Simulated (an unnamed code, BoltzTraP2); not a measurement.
# Strain and the band edges of Ca2TeSe (invented, CuAu-ordered zincblende type)

What does a small strain do to the gap and valleys of Ca2TeSe (invented, CuAu-ordered zincblende type)? The cell was relaxed beforehand at this level; its volume lies 11.3 % under that of the starting entry.

Main program and level: unnamed code; DFT PBEsol, scalar-relativistic, plane waves, PAW.

## 1. The starting structure

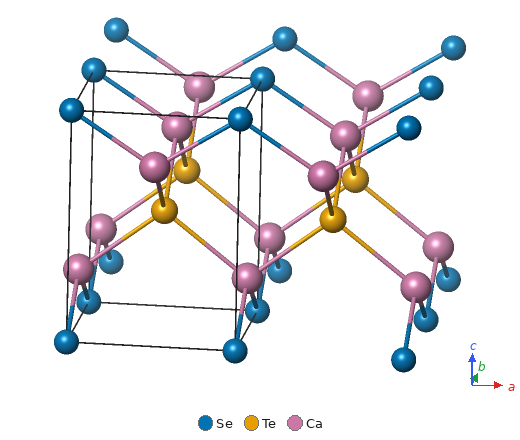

The starting structure, seen slightly off an axis (selenium blue, tellurium orange, calcium pink). 2×2×1 cells are drawn. Some periodic images of atoms are drawn too.

## 2. Tight relaxation

The runs that follow take small differences, which need a base closer to rest than an ordinary relaxation gives.

File input.yaml:

```yaml
crystal:
  lattice:
    - [4.7828628339, 0.0, 0.0]
    - [0.0, 4.7828628339, 0.0]
    - [0.0, 0.0, 6.7130225915]
  atoms:
    - { symbol: Se, position: [0.0, 0.0, 0.0] }
    - { symbol: Te, position: [0.5, 0.5, 0.5] }
    - { symbol: Ca, position: [0.0, 0.5, 0.2269487174] }
    - { symbol: Ca, position: [0.5, 0.0, 0.7730512826] }
kpoints:
  mp_grid: { grid: [6, 6, 4] }
hamiltonian:
  xc: pbesol
scf:
  occupations: { method: fixed }
output:
  forces: true
  stress: true
  eigenvalues: true
relax:
  adjacent_minimum: "off"
  f_tol: 0.001
  max_steps: 60
  cell: { stress_tol: 0.01 }
```

Started as:

```sh
dft run input.yaml --threads 2 --pin off --max-ram 5120MiB --backend cpu --events-out ev --progress --plain --runs-dir out
```

Numbers of over 12 decimals in the logs are rounded to 6 here.

The program printed:

```text
Engine: dft, aarch64-unknown-linux-gnu
Pseudopotentials: kind: paw
Pseudopotential: Se, paw, valence charge 16, recommended cutoff 420 eV (normal), Se.paw
Pseudopotential: Te, paw, valence charge 16, recommended cutoff 420 eV (normal), Te.paw
Pseudopotential: Ca, paw, valence charge 10, recommended cutoff 420 eV (normal), Ca.paw
Functional definition: PBEsol
  exchange = pbesol_x
[...]
F+E_penalty+E_count = -15919.29347413 eV   max|allowed force component| = 4.231e-4 eV/Å   (the final SCF, on the basis selected at the relaxed cell)
  cell:  # Å, volume = 153.4745 Å³
    - [4.810627, 0.0, 0]
    - [0.0, 4.810627, 0.0]
    - [0, 0.0, 6.631824]
  atoms:
    - { symbol: Se, position: [0, 0.0, 0] }
    - { symbol: Te, position: [0.5, 0.5, 0.5] }
    - { symbol: Ca, position: [0, 0.5, 0.226343] }
    - { symbol: Ca, position: [0.5, 0.0, 0.773657] }
[key lines of the parts left out:]
SCF converged after 8 iterations
Free energy (F): -15919.293474 eV
Fermi energy:    3.585519 eV
P = ⅓ Tr σ = -0.0000 GPa (-0.000 kbar)
```

The job ended after 47 s (2 threads of Arm Neoverse V2, shared host; peak memory 0.46 GiB; 93 s of CPU time).

Step by step:

```tsv
step	energy less that of the first step (eV)	largest force component (eV/Å)	pressure (GPa)	volume (Å³)
1	0.0000	0.0023	0.00	153.57
2	0.0000	0.0027	0.00	153.56
3	-0.0001	0.0069	0.00	153.54
4	-0.0001	0.0073	0.00	153.50
5	-0.0001	0.0030	0.00	153.48
6	-0.0002	0.0004	0.00	153.47
7*	-0.0002	0.0004	0.00	153.47
```

Relaxation steps marked * repeat the geometry before them on a plane-wave basis chosen anew for their cell, so energy and pressure can jump there.

The run keeps the 8 symmetry operations that it works with, so distortions that break them were not tested.

```tsv
conventional cell, symmetrised	before	after	change
a (Å)	4.783	4.811	+0.6 %
b (Å)	4.783	4.811	+0.6 %
c (Å)	6.713	6.632	-1.2 %
volume (Å³/atom)	38.39	38.37	-0.1 %
```

The relaxed structure:

```xyz
4
Lattice="4.8106 0.0000 0.0000 0.0000 4.8106 0.0000 0.0000 0.0000 6.6318" Properties=species:S:1:pos:R:3 pbc="T T T"
Se    0.0000    0.0000    0.0000
Te    2.4053    2.4053    3.3159
Ca    0.0000    2.4053    1.5011
Ca    2.4053    0.0000    5.1308
```

Numbers from this step:

```yaml
free_energy: -15919.2935 eV
pressure: -2.65e-5 GPa
energy_per_atom: -3979.8234 eV
volume_per_atom: 38.37 Å³
vbm_k: 0, -0.5, 0
cbm_k: 0, 0, 0
gap_on_the_ground_state_mesh: 2.410 eV
direct_gap_on_the_ground_state_mesh: 2.515 eV
```

The cell shrank by 0.1 % in volume.

## 3. Effective masses

Central differences along 13 directions give the curvature at each extremum. Two step lengths are used, which the caption names.

File input.yaml:

```yaml
crystal:
  lattice:
    - [4.8106265429, 0.0, 0.0]
    - [0.0, 4.8106265429, 0.0]
    - [0.0, 0.0, 6.6318243935]
  atoms:
    - { symbol: Se, position: [0.0, 0.0, 0.0] }
    - { symbol: Te, position: [0.5, 0.5, 0.5] }
    - { symbol: Ca, position: [0.0, 0.5, 0.2263429751] }
    - { symbol: Ca, position: [0.5, 0.0, 0.7736570249] }
kpoints:
  mp_grid: { grid: [6, 6, 4] }
hamiltonian:
  xc: pbesol
scf:
  occupations: { method: gaussian, width: 0.01 }
  n_extra_bands: 10
output:
  eigenvalues: true
  eigenstates:
    kpoints:
      - [0.0, 0.0, 0.0]
      - [0.00612508, 0.0, 0.0]
      - [0.0, 0.00612508, 0.0]
      - [0.0, 0.0, 0.008443901]
      - [0.004331086, 0.004331086, 0.0]
      - [0.004331086, -0.004331086, 0.0]
      - [0.004331086, 0.0, 0.00597074]
      - [0.004331086, 0.0, -0.00597074]
      [... 204 more points cut here ...]
checkpoint:
  read: start.run
  write: ck
  compress: false
  write_wavefunctions: false
  write_every: 100000
```

The program printed:

```text
Warning: checkpoint.read: basis.xc_grid differs: saved 2, current 1 (points along each axis for each point of the dense box; where the key is left out runs that use forces, runs that use the stress, dielectric runs by a finite field, finite-displacement phonons, runs of phonons.displacement_patterns under a GGA or a meta-GGA, phonons by method: dfpt, dielectric runs by the response, runs on support functions, runs on [...]
[...]
--- Band table (eV; the first three rows and the last of 30) ---
  k-point 0: bands = [... 22 lower, 2.7781, 3.1766, 3.4807, 3.4807, 5.9956, 6.7323, 7.7283, 8.1428, ... 6 higher]
  k-point 1: bands = [... 22 lower, 2.7756, 2.8278, 3.4722, 3.4722, 6.5022, 7.0903, 8.0687, 8.1203, ... 6 higher]
  k-point 2: bands = [... 22 lower, 2.7730, 2.7730, 3.4638, 3.4638, 7.1073, 7.3297, 8.3526, 8.3550, ... 6 higher]
  k-point 29: bands = [... 22 lower, 2.6535, 2.6535, 3.0076, 3.1245, 6.5661, 6.8890, 7.7983, 7.7983, ... 6 higher]
[key lines of the parts left out:]
SCF converged after 3 iterations
Free energy (F): -15919.293486 eV
Fermi energy:    4.790580 eV
```

Wall time 56 s (2 threads); peak memory 0.76 GiB.

Numbers from this step:

```
gap                             : 2.410 eV
least direct gap at the extrema : 2.515 eV
```

Principal masses from central differences at 0.008 and 0.03 1/Å; none where several bands meet, where no mass tensor could be fitted or where the gap at the point is too small for a parabola. Band extrema:

```tsv
band	point	k1	k2	k3	valleys in the zone	degeneracy	E - E_VBM (eV)	direct gap there (eV)	m1 (m_e)	m2 (m_e)	m3 (m_e)	DOS mass of one valley (m_e)	conductivity mass (m_e)	non-parabolicity (1/eV)
conduction	Γ	0	0	0	1	1	2.41	2.515	0.32	0.476	0.476	0.417	0.409	-
conduction	M	-0.5	-0.5	0	1	1	2.654	3	1.06	1.34	1.34	1.24	1.23	-
valence	X	0	-0.5	0	2	1	0	3.706	0.981	6.13	11.9	4.16	2.37	-
valence	M	-0.5	-0.5	0	1	1	-0.3455	3	1.74	1.74	2.92	2.07	2.01	-
```

The refined gap is 2.410 eV, within a few meV of the value on the ground-state mesh. Spin–orbit coupling is left out, and with these heavy atoms it can move the edges and change the masses.

## 4. Strained cell: uniform, +0.5 %

Uniform scaling of the cell gives the volume potentials and the stiffness against it.

The cell differs from the one that the last finished run ended in (a 4.811 → 4.835 Å, b 4.811 → 4.835 Å, c 6.632 → 6.665 Å).

File input.yaml:

```yaml
crystal:
  lattice:
    - [4.8346796756, 0.0, 0.0]
    - [0.0, 4.8346796756, 0.0]
    - [0.0, 0.0, 6.6649835154]
  atoms:
    - { symbol: Se, position: [0.0, 0.0, 0.0] }
    - { symbol: Te, position: [0.5, 0.5, 0.5] }
    - { symbol: Ca, position: [0.0, 0.5, 0.2263429751] }
    - { symbol: Ca, position: [0.5, 0.0, 0.7736570249] }
kpoints:
  mp_grid: { grid: [6, 6, 4] }
hamiltonian:
  xc: pbesol
scf:
  occupations: { method: gaussian, width: 0.01 }
  n_extra_bands: 7
output:
  forces: true
  stress: true
  eigenvalues: true
  eigenstates:
    kpoints: [[0.0, 0.0, 0.0], [0.5, 0.5, 0.0], [0.0, 0.5, 0.0], [0.5, 0.0, 0.0]]
  write_potential: true
  volumetric_format: npy
relax:
  adjacent_minimum: "off"
  f_tol: 0.002
  max_steps: 30
```

The program printed:

```text
[...]
k-point 29: bands = [... 22 lower, 2.5500, 2.5500, 2.8970, 3.0101, 6.4517, 6.7721, 7.6617, 7.6617, ... 3 higher]
--- Relaxed structure (3 steps of the walk, 3 accepted, 0 SCFs on fresh bases) ---
  F+E_penalty+E_count = -15919.29023110 eV   max|allowed force component| = 8.254e-6 eV/Å
  atoms:
    - { symbol: Se, position: [0, 0.0, 0.0] }
    - { symbol: Te, position: [0.5, 0.5, 0.5] }
    - { symbol: Ca, position: [0, 0.5, 0.226505] }
    - { symbol: Ca, position: [0.5, 0.0, 0.773495] }
[key lines of the parts left out:]
SCF converged after 5 iterations
Free energy (F): -15919.290231 eV
Fermi energy:    4.664399 eV
P = ⅓ Tr σ = -0.4436 GPa (-4.436 kbar)
```

Run time: 25 s. Hardware: 2 threads; peak memory 0.45 GiB; 49 s of CPU time.

Hardly anything moved in the relaxation; the energy changed by under 0.2 meV an atom.

From the run's Fermi level; bands 1 to 26 are filled. Levels at the listed points:

```tsv
k1	k2	k3	band 24 (eV)	band 25 (eV)	band 26 (eV)	band 27 (eV)	band 28 (eV)	band 29 (eV)
0	0	0	-1.595	-1.3	-1.3	1.198	1.935	2.922
0.5	0.5	0	-1.598	-1.598	-1.541	1.466	1.781	2.942
0	0.5	0	-1.953	-1.892	-1.198	2.497	2.902	2.994
0.5	0	0	-1.953	-1.892	-1.198	2.497	2.902	2.994
```

The pressure is -0.44 GPa.

## 5. Strained cell: uniform, -0.5 %

The same strain reversed: the difference of the two runs gives the linear term.

The cell differs from the one that the last finished run ended in (a 4.835 → 4.787 Å, b 4.835 → 4.787 Å, c 6.665 → 6.599 Å).

Changes to input.yaml since step 4:

```diff
@@ -2,5 +2,5 @@
   lattice:
-    - [4.8346796756, 0.0, 0.0]
-    - [0.0, 4.8346796756, 0.0]
-    - [0.0, 0.0, 6.6649835154]
+    - [4.7865734102, 0.0, 0.0]
+    - [0.0, 4.7865734102, 0.0]
+    - [0.0, 0.0, 6.5986652715]
   atoms:
```

The program printed:

```text
[...]
Crystal: 4 atoms, lattice volume = 151.184 Å³
Basis set: ecut = 420 eV, 2951 PW (Γ), exchange–correlation on 64×64×90 points (8 copies of the dense FFT grid, shifted against one another)
Bands: 33, of which v1, the nominal top of the filled ones, is band 26 counted from 1 (25 counted from 0)
Symmetry: 8 space group operations
[...]
k-point 29: bands = [... 22 lower, 2.7597, 2.7597, 3.1207, 3.2418, 6.6822, 7.0080, 7.9369, 7.9369, ... 3 higher]
--- Relaxed structure (3 steps of the walk, 3 accepted, 0 SCFs on fresh bases) ---
  F+E_penalty+E_count = -15919.29012853 eV   max|allowed force component| = 4.121e-5 eV/Å
  atoms:
    - { symbol: Se, position: [0, 0.0, 0] }
    - { symbol: Te, position: [0.5, 0.5, 0.5] }
    - { symbol: Ca, position: [0, 0.5, 0.226164] }
    - { symbol: Ca, position: [0.5, 0.0, 0.773836] }
[key lines of the parts left out:]
SCF converged after 5 iterations
Free energy (F): -15919.290129 eV
Fermi energy:    4.918508 eV
P = ⅓ Tr σ = 0.4731 GPa (4.731 kbar)
```

It took 21 s on 2 threads; peak memory 0.45 GiB; 42 s of CPU time.

Hardly anything moved in the relaxation; the energy changed by under 0.2 meV an atom.

From the run's Fermi level; bands 1 to 26 are filled. Levels at the listed points:

```tsv
k1	k2	k3	band 24 (eV)	band 25 (eV)	band 26 (eV)	band 27 (eV)	band 28 (eV)	band 29 (eV)
0	0	0	-1.632	-1.318	-1.318	1.211	1.951	2.954
0.5	0.5	0	-1.619	-1.619	-1.559	1.433	1.746	2.97
0	0.5	0	-1.995	-1.929	-1.211	2.506	2.909	3.015
0.5	0	0	-1.995	-1.929	-1.211	2.506	2.909	3.015
```

The pressure is 0.47 GPa.

## 6. Strained cell: along x, +0.5 %

A stretch along x gives the potentials and stresses for that axis.

The cell differs from the one that the last finished run ended in (a 4.787 → 4.835 Å, b 4.787 → 4.811 Å, c 6.599 → 6.632 Å).

Changes to input.yaml since step 5:

```diff
@@ -2,5 +2,5 @@
   lattice:
-    - [4.7865734102, 0.0, 0.0]
-    - [0.0, 4.7865734102, 0.0]
-    - [0.0, 0.0, 6.5986652715]
+    - [4.8346796756, 0.0, 0.0]
+    - [0.0, 4.8106265429, 0.0]
+    - [0.0, 0.0, 6.6318243935]
   atoms:
```

The program printed:

```text
[...]
Crystal: 4 atoms, lattice volume = 154.242 Å³
Basis set: ecut = 420 eV, 2971 PW (Γ), exchange–correlation on 72×72×90 points (8 copies of the dense FFT grid, shifted against one another)
Bands: 33, of which v1, the nominal top of the filled ones, is band 26 counted from 1 (25 counted from 0)
Symmetry: 4 space group operations
[...]
--- Relaxed structure (3 steps of the walk, 3 accepted, 0 SCFs on fresh bases) ---
  F+E_penalty+E_count = -15919.29301374 eV   max|allowed force component| = 1.643e-3 eV/Å
  atoms:
    - { symbol: Se, position: [0.0, 0, -0.000671816] }
    - { symbol: Te, position: [0.5, 0.500000, 0.499484] }
    - { symbol: Ca, position: [0.0, 0.500000, 0.226909] }
    - { symbol: Ca, position: [0.5, 0, 0.774279] }
[key lines of the parts left out:]
SCF converged after 4 iterations
Free energy (F): -15919.293014 eV
Fermi energy:    4.751587 eV
P = ⅓ Tr σ = -0.1548 GPa (-1.548 kbar)
```

The job ended after 37 s (2 threads; peak memory 0.51 GiB; 74 s of CPU time).

No atom moved by 0.005 Å in the relaxation.

From the run's Fermi level; bands 1 to 26 are filled. Levels at the listed points:

```tsv
k1	k2	k3	band 24 (eV)	band 25 (eV)	band 26 (eV)	band 27 (eV)	band 28 (eV)	band 29 (eV)
0	0	0	-1.609	-1.326	-1.301	1.201	1.936	2.929
0.5	0.5	0	-1.61	-1.603	-1.549	1.451	1.766	2.944
0	0.5	0	-1.978	-1.906	-1.22	2.506	2.889	3.006
0.5	0	0	-1.966	-1.906	-1.201	2.48	2.908	2.984
```

## 7. Strained cell: along x, -0.5 %

The opposite sign, so that central differences cancel the even orders.

The cell differs from the one that the last finished run ended in (a 4.835 → 4.787 Å).

Changes to input.yaml since step 6:

```diff
@@ -2,3 +2,3 @@
   lattice:
-    - [4.8346796756, 0.0, 0.0]
+    - [4.7865734102, 0.0, 0.0]
     - [0.0, 4.8106265429, 0.0]
```

The program printed:

```text
[...]
Crystal: 4 atoms, lattice volume = 152.707 Å³
Basis set: ecut = 420 eV, 2957 PW (Γ), exchange–correlation on 64×72×90 points (8 copies of the dense FFT grid, shifted against one another)
Bands: 33, of which v1, the nominal top of the filled ones, is band 26 counted from 1 (25 counted from 0)
Symmetry: 4 space group operations
[...]
--- Relaxed structure (3 steps of the walk, 3 accepted, 0 SCFs on fresh bases) ---
  F+E_penalty+E_count = -15919.29301305 eV   max|allowed force component| = 1.621e-3 eV/Å
  atoms:
    - { symbol: Se, position: [0.0, 0, 0.000586087] }
    - { symbol: Te, position: [0.5, 0.500000, 0.500601] }
    - { symbol: Ca, position: [0.0, 0.500000, 0.225746] }
    - { symbol: Ca, position: [0.5, 0, 0.773067] }
[key lines of the parts left out:]
SCF converged after 4 iterations
Free energy (F): -15919.293013 eV
Fermi energy:    4.839719 eV
P = ⅓ Tr σ = 0.1569 GPa (1.569 kbar)
```

It took 33 s on 2 threads; peak memory 0.51 GiB.

Hardly anything moved in the relaxation; the energy changed by under 0.2 meV an atom.

From the run's Fermi level; bands 1 to 26 are filled. Levels at the listed points:

```tsv
k1	k2	k3	band 24 (eV)	band 25 (eV)	band 26 (eV)	band 27 (eV)	band 28 (eV)	band 29 (eV)
0	0	0	-1.629	-1.329	-1.302	1.198	1.938	2.937
0.5	0.5	0	-1.624	-1.617	-1.562	1.438	1.751	2.952
0	0.5	0	-1.98	-1.926	-1.198	2.486	2.912	2.993
0.5	0	0	-1.993	-1.925	-1.218	2.512	2.892	3.016
```

(Part 1 of 2 ends here.)

[Launcher and loader lines and one remark on files are left out of these logs.]

[Logs are printed without paths, hosts, clocks, repeated set-up lines and the standing remarks that a program may print on its own settings, such as how far it seeks lower states.]

[Hosts, paths, dates, database ids (printed as entryN), source tags and the programs' standing remarks are cut or masked in the printed files.]
